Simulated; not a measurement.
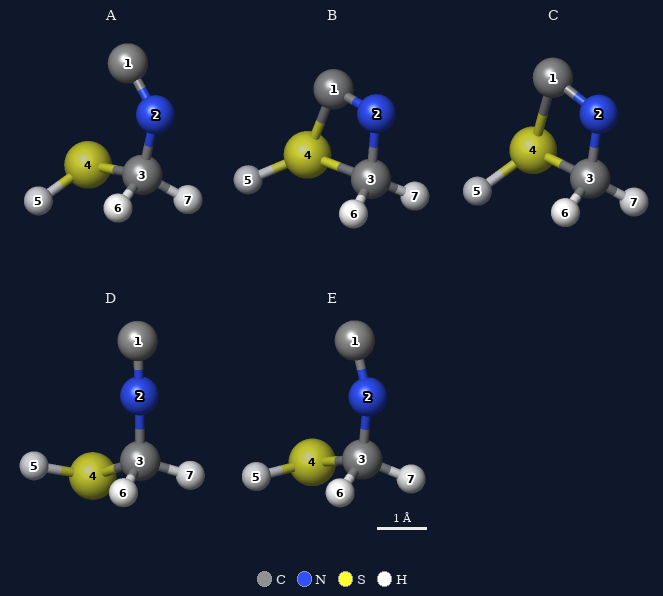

5 geometries from one relaxation of C2H3NS, in shuffled order. A ball-and-stick model, seen from a free direction.



These are results of RKS PBE-D4/def2-SVP, not measurements. Settings: force threshold 0.03 eV/Å; at most 250 steps.

**Order the frames from highest to lowest energy.**

B, C, A, E, D. They are steps 0, 2, 5, 7, 14, at +4.004 eV, +2.326 eV, +0.713 eV, +0.167 eV relative to the last. After 13 accepted moves (14 points after the start) the energy has fallen by 4.004 eV. Largest force component: 5.7 eV/Å at the start, 0.011 eV/Å at the end. The line search rejected the trial step at point 13 of the run, counted from 0. C1 moves most after the best rigid fit: 1.16 Å. Largest moves by element: C 1.16 Å, S 0.96 Å, N 0.45 Å, H 0.37 Å. Some distances before and after: C1–S4 1.750 → 3.741 Å, C1–C3 2.023 → 2.601 Å, N2–S4 2.402 → 2.742 Å, C1–N2 1.278 → 1.188 Å. Bonds break, among them: C1–S4 (1.75 → 3.74 Å). Among the angles between lasting bonds that change: C1–N2–C3 95.4° → 178.3°, C3–S4–H5 132.1° → 95.5°, N2–C3–S4 92.5° → 114.5°. Among other motions, groups turn about C3–S4 by about 60°. The run took 18 s on 2 threads of Arm Neoverse V1, with other jobs on the host.
